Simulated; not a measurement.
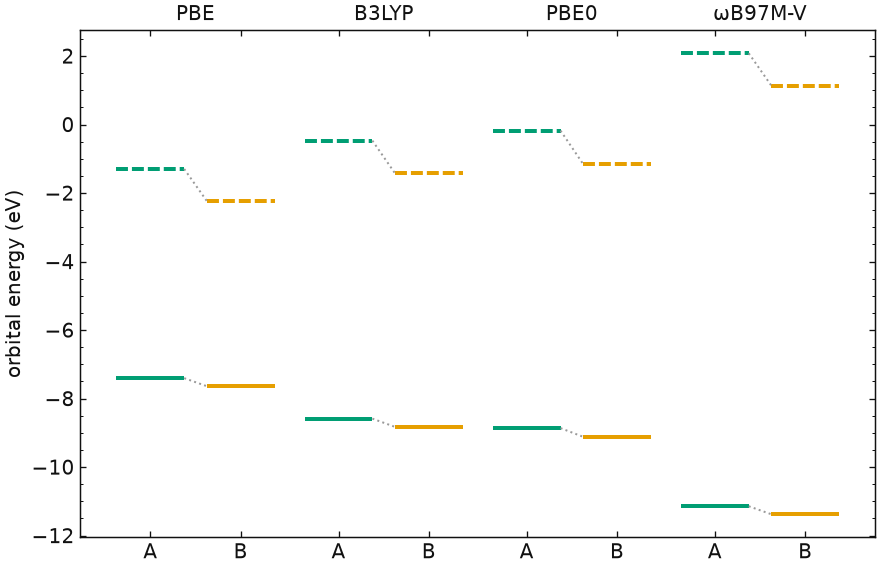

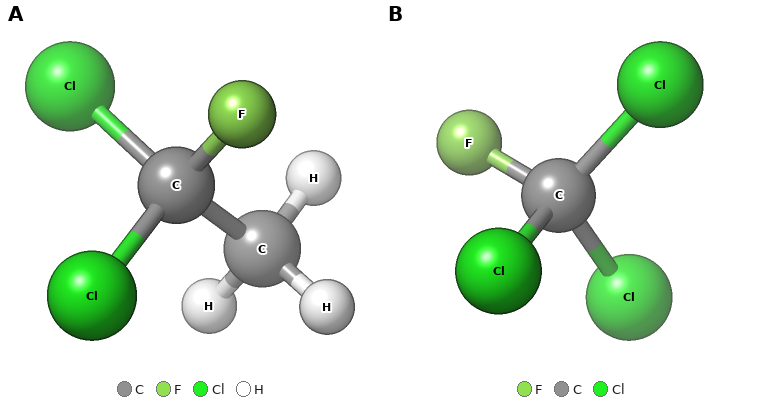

One change: A, C₂H₃Cl₂F (SMILES CC(F)(Cl)Cl), becomes B, CCl₃F (SMILES FC(Cl)(Cl)Cl). CH₃ on C is replaced by Cl. HOMO (solid) and LUMO (dashed) computed in def2-TZVPP at PBE0-D4/def2-TZVP geometries, both minima by their frequencies, gas phase. Empty levels above zero depend strongly on the basis.

Question: What does the change do to HOMO and LUMO?

Answer: PBE: the HOMO falls by 0.23 eV, the LUMO falls by 0.93 eV, and the separation goes from 6.11 to 5.41 eV. B3LYP: the HOMO falls by 0.24 eV, the LUMO falls by 0.95 eV, and the separation goes from 8.12 to 7.40 eV. PBE0: the HOMO falls by 0.25 eV, the LUMO falls by 0.98 eV, and the separation goes from 8.68 to 7.96 eV. ωB97M-V: the HOMO falls by 0.23 eV, the LUMO falls by 0.95 eV, and the separation goes from 13.22 to 12.51 eV.

Question: Do the functionals agree on the effect?

Answer: They agree on the direction for both levels; the HOMO shift lies between −0.25 and −0.23 eV and the LUMO shift between −0.98 and −0.93 eV, while the separations themselves differ by up to 7.1 eV between functionals.
